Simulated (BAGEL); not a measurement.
**C6H12 (4-methyl-1-pentene) at RI-MP2/6-31G(d) (density fitting with cc-pvqz-jkfit, spherical functions)**

Aim: the energy change on altering one bond length of C6H12 (4-methyl-1-pentene) at RI-MP2/6-31G* (density fitting with cc-pvqz-jkfit, spherical functions), from 2 runs. 

The calculation is run with BAGEL 1.2.2.

## (1) The structure to begin with

C6H12 has 18 atoms, charge 0, and is taken as a singlet. As SMILES, `C=CCC(C)C`. The shape is that of a PBE0-D4/def2-TZVP optimisation. This is one conformer, not always the lowest.

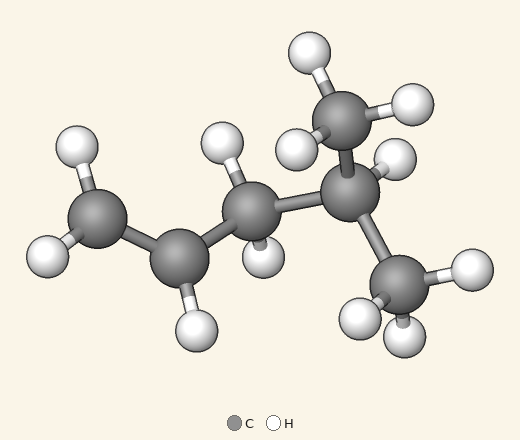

Viewed from a chosen angle; carbon grey, hydrogen white.

## (2) A single-point energy at RI-MP2/6-31G(d) (density fitting with cc-pvqz-jkfit, spherical functions)

calc.json reads:

```json
{ "bagel": [

{
  "title": "molecule",
  "basis": "6-31gs.json",
  "df_basis": "cc-pvqz-jkfit",
  "angstrom": true,
  "geometry": [
    { "atom": "C", "xyz": [      -0.598400,       0.083620,       2.505530 ] },
    { "atom": "C", "xyz": [       0.304460,      -0.007190,       1.538850 ] },
    { "atom": "C", "xyz": [       0.262040,      -0.993910,       0.419860 ] },
    { "atom": "C", "xyz": [       0.104050,      -0.372110,      -0.976910 ] },
    { "atom": "C", "xyz": [       1.264560,       0.546320,      -1.333350 ] },
    { "atom": "C", "xyz": [      -1.228550,       0.346760,      -1.120500 ] },
    { "atom": "H", "xyz": [      -1.455280,      -0.582660,       2.542650 ] },
    { "atom": "H", "xyz": [      -0.514230,       0.820320,       3.296260 ] },
    { "atom": "H", "xyz": [       1.147120,       0.681370,       1.548820 ] },
    { "atom": "H", "xyz": [       1.189020,      -1.581000,       0.429080 ] },
    { "atom": "H", "xyz": [      -0.559950,      -1.696410,       0.592100 ] },
    { "atom": "H", "xyz": [       0.114000,      -1.209600,      -1.685410 ] },
    { "atom": "H", "xyz": [       1.275490,       1.437960,      -0.700570 ] },
    { "atom": "H", "xyz": [       2.226990,       0.040120,      -1.217930 ] },
    { "atom": "H", "xyz": [       1.186800,       0.884930,      -2.369440 ] },
    { "atom": "H", "xyz": [      -1.295770,       1.188000,      -0.425420 ] },
    { "atom": "H", "xyz": [      -2.066780,      -0.322850,      -0.909900 ] },
    { "atom": "H", "xyz": [      -1.355550,       0.736340,      -2.133740 ] }
  ]
},

{ "title": "hf" },

{ "title": "mp2", "ncore": 6 }

]}
```

The basis set 6-31G* is read from a file made from the Basis Set Exchange's data (not shown).

The run is started by

```sh
$ BAGEL_NUM_THREADS=1 BAGEL calc.json > calc.out
```

Log:

```text
* using 1 threads per process

  ===============================================================
  ===============================================================

  *** Geometry ***

  { "atom" : "C", "xyz" : [     -1.130812,      0.158019,      4.734765 ] },
  { "atom" : "C", "xyz" : [      0.575346,     -0.013587,      2.908005 ] },
  { "atom" : "C", "xyz" : [      0.495184,     -1.878218,      0.793420 ] },
  { "atom" : "C", "xyz" : [      0.196626,     -0.703186,     -1.846092 ] },
  { "atom" : "C", "xyz" : [      2.389672,      1.032395,     -2.519666 ] },
  { "atom" : "C", "xyz" : [     -2.321623,      0.655281,     -2.117438 ] },
  { "atom" : "H", "xyz" : [     -2.750081,     -1.101068,      4.804912 ] },
  { "atom" : "H", "xyz" : [     -0.971754,      1.550180,      6.229029 ] },
  { "atom" : "H", "xyz" : [      2.167743,      1.287603,      2.926846 ] },
  { "atom" : "H", "xyz" : [      2.246922,     -2.987657,      0.810844 ] },
  { "atom" : "H", "xyz" : [     -1.058152,     -3.205750,      1.118907 ] },
  { "atom" : "H", "xyz" : [      0.215429,     -2.285813,     -3.184963 ] },
  { "atom" : "H", "xyz" : [      2.410327,      2.717351,     -1.323885 ] },
  { "atom" : "H", "xyz" : [      4.208401,      0.075816,     -2.301554 ] },
  { "atom" : "H", "xyz" : [      2.242727,      1.672275,     -4.477593 ] },
  { "atom" : "H", "xyz" : [     -2.448650,      2.244995,     -0.803927 ] },
  { "atom" : "H", "xyz" : [     -3.905648,     -0.610098,     -1.719462 ] },
  { "atom" : "H", "xyz" : [     -2.561618,      1.391481,     -4.032184 ] },

  Number of auxiliary basis functions:     1248

  Since a DF basis is specified, we compute 2- and 3-index integrals:
    o Being stored without compression. Storage requirement is 0.116 GB

  Number of basis functions:      108
  Number of electrons      :       48

    * METHOD: MOLECULE                             1.85

  *** RHF ***

  === Nuclear Repulsion ===
   241.5165375273

      * DIIS with orbital gradients will be used.

  === RHF iteration (6-31gs.json) ===
      0       -233.99918041          0.01345772           0.28
      1       -234.15184353          0.00448143           0.27
      2       -234.16973529          0.00157571           0.27
      3       -234.17179364          0.00025352           0.28
      4       -234.17185258          0.00006652           0.27
      5       -234.17185714          0.00001359           0.27
      6       -234.17185739          0.00000660           0.28
      7       -234.17185745          0.00000171           0.27
      8       -234.17185746          0.00000061           0.28
      9       -234.17185746          0.00000018           0.27
     10       -234.17185746          0.00000007           0.27
     11       -234.17185746          0.00000002           0.28
     12       -234.17185746          0.00000001           0.27
    * SCF iteration converged.

    * Permanent dipole moment:
           (   -0.054873,     0.034818,     0.098197) a.u.

    * METHOD: HF                                   4.13

  *** RHF ***

  === Nuclear Repulsion ===
   241.5165375273

      * DIIS with orbital gradients will be used.

  === RHF iteration (6-31gs.json) ===
      0       -234.17185746          0.00000000           0.27
    * SCF iteration converged.

    * Permanent dipole moment:
           (   -0.054873,     0.034818,     0.098197) a.u.

  === DF-MP2 calculation ===

    * freezing 6 orbitals
    * 3-index integral transformation done
    * assembly done

      MP2 correlation energy:   -0.7744732991      0.24

      MP2 total energy:       -234.9463307591

    * METHOD: MP2                                  0.83

  ===============================================================
```

It took 7.2 s on 1 thread of Intel Xeon 6975P-C (Granite Rapids), shared host; peak memory 0.39 GiB.

## (3) The distorted shape, same level

job.json reads:

```json
{ "bagel": [

{
  "title": "molecule",
  "basis": "6-31gs.json",
  "df_basis": "cc-pvqz-jkfit",
  "angstrom": "true",
  "geometry": [
    { "atom": "C", "xyz": [   -0.574704,   -0.009641,    2.715025 ] },
    { "atom": "C", "xyz": [    0.328156,   -0.100451,    1.748345 ] },
    { "atom": "C", "xyz": [    0.285736,   -1.087171,    0.629355 ] },
    { "atom": "C", "xyz": [    0.104050,   -0.372110,   -0.976910 ] },
    { "atom": "C", "xyz": [    1.264560,    0.546320,   -1.333350 ] },
    { "atom": "C", "xyz": [   -1.228550,    0.346760,   -1.120500 ] },
    { "atom": "H", "xyz": [   -1.431584,   -0.675921,    2.752145 ] },
    { "atom": "H", "xyz": [   -0.490534,    0.727059,    3.505755 ] },
    { "atom": "H", "xyz": [    1.170816,    0.588109,    1.758315 ] },
    { "atom": "H", "xyz": [    1.212716,   -1.674261,    0.638575 ] },
    { "atom": "H", "xyz": [   -0.536254,   -1.789671,    0.801595 ] },
    { "atom": "H", "xyz": [    0.114000,   -1.209600,   -1.685410 ] },
    { "atom": "H", "xyz": [    1.275490,    1.437960,   -0.700570 ] },
    { "atom": "H", "xyz": [    2.226990,    0.040120,   -1.217930 ] },
    { "atom": "H", "xyz": [    1.186800,    0.884930,   -2.369440 ] },
    { "atom": "H", "xyz": [   -1.295770,    1.188000,   -0.425420 ] },
    { "atom": "H", "xyz": [   -2.066780,   -0.322850,   -0.909900 ] },
    { "atom": "H", "xyz": [   -1.355550,    0.736340,   -2.133740 ] }
  ]
},
{ "title": "hf" },
{ "title": "mp2", "ncore": 6 }

]}
```

The basis set 6-31G* is read from a file made from the Basis Set Exchange's data (not shown).

The run is started by

```sh
$ BAGEL_NUM_THREADS=1 BAGEL job.json > job.out
```

Log:

```text
* using 1 threads per process

  ===============================================================
  ===============================================================

  *** Geometry ***

  { "atom" : "C", "xyz" : [     -1.086033,     -0.018219,      5.130654 ] },
  { "atom" : "C", "xyz" : [      0.620125,     -0.189825,      3.303893 ] },
  { "atom" : "C", "xyz" : [      0.539963,     -2.054455,      1.189309 ] },
  { "atom" : "C", "xyz" : [      0.196626,     -0.703186,     -1.846092 ] },
  { "atom" : "C", "xyz" : [      2.389672,      1.032395,     -2.519666 ] },
  { "atom" : "C", "xyz" : [     -2.321623,      0.655281,     -2.117438 ] },
  { "atom" : "H", "xyz" : [     -2.705302,     -1.277306,      5.200800 ] },
  { "atom" : "H", "xyz" : [     -0.926975,      1.373942,      6.624917 ] },
  { "atom" : "H", "xyz" : [      2.212522,      1.111365,      3.322734 ] },
  { "atom" : "H", "xyz" : [      2.291701,     -3.163895,      1.206732 ] },
  { "atom" : "H", "xyz" : [     -1.013373,     -3.381988,      1.514795 ] },
  { "atom" : "H", "xyz" : [      0.215429,     -2.285813,     -3.184963 ] },
  { "atom" : "H", "xyz" : [      2.410327,      2.717351,     -1.323885 ] },
  { "atom" : "H", "xyz" : [      4.208401,      0.075816,     -2.301554 ] },
  { "atom" : "H", "xyz" : [      2.242727,      1.672275,     -4.477593 ] },
  { "atom" : "H", "xyz" : [     -2.448650,      2.244995,     -0.803927 ] },
  { "atom" : "H", "xyz" : [     -3.905648,     -0.610098,     -1.719462 ] },
  { "atom" : "H", "xyz" : [     -2.561618,      1.391481,     -4.032184 ] },

  Number of auxiliary basis functions:     1248

  Since a DF basis is specified, we compute 2- and 3-index integrals:
    o Being stored without compression. Storage requirement is 0.116 GB

  Number of basis functions:      108
  Number of electrons      :       48

    * METHOD: MOLECULE                             1.85

  *** RHF ***

  === Nuclear Repulsion ===
   234.5979426270

      * DIIS with orbital gradients will be used.

  === RHF iteration (6-31gs.json) ===
      0       -233.98561470          0.01314867           0.29
      1       -234.13524270          0.00420818           0.28
      2       -234.15170830          0.00143106           0.28
      3       -234.15355166          0.00019259           0.28
      4       -234.15358954          0.00006642           0.27
      5       -234.15359425          0.00001151           0.28
      6       -234.15359448          0.00000581           0.27
      7       -234.15359453          0.00000189           0.28
      8       -234.15359454          0.00000066           0.28
      9       -234.15359454          0.00000019           0.27
     10       -234.15359454          0.00000007           0.28
     11       -234.15359454          0.00000003           0.28
     12       -234.15359454          0.00000001           0.28
    * SCF iteration converged.

    * Permanent dipole moment:
           (   -0.049720,     0.016404,     0.133517) a.u.

    * METHOD: HF                                   4.18

  *** RHF ***

  === Nuclear Repulsion ===
   234.5979426270

      * DIIS with orbital gradients will be used.

  === RHF iteration (6-31gs.json) ===
      0       -234.15359454          0.00000000           0.28
    * SCF iteration converged.

    * Permanent dipole moment:
           (   -0.049721,     0.016404,     0.133517) a.u.

  === DF-MP2 calculation ===

    * freezing 6 orbitals
    * 3-index integral transformation done
    * assembly done

      MP2 correlation energy:   -0.7744183558      0.25

      MP2 total energy:       -234.9280128948

    * METHOD: MP2                                  0.84

  ===============================================================
```

Run time: 7.2 s. Hardware: 1 thread of Intel Xeon 6975P-C (Granite Rapids), shared host; peak memory 0.39 GiB.

## (4) Results

At RI-MP2/6-31G* (density fitting with cc-pvqz-jkfit, spherical functions), 6 core orbitals frozen:

```
                                                         quantity          value
                                        first shape: total energy  -234.94633 Eh
         first shape: correlation energy (6 core orbitals frozen)     -774.5 mEh
                                    distorted shape: total energy  -234.92801 Eh
     distorted shape: correlation energy (6 core orbitals frozen)     -774.4 mEh
energy change with the C3–C4 bond stretched from 1.537 to 1.768 Å       0.498 eV
```

**Reading.** With the C3–C4 bond stretched from 1.537 to 1.768 Å the energy rises by 0.50 eV (11.5 kcal/mol). The first shape isn't relaxed at this level, so the change isn't measured from a minimum.
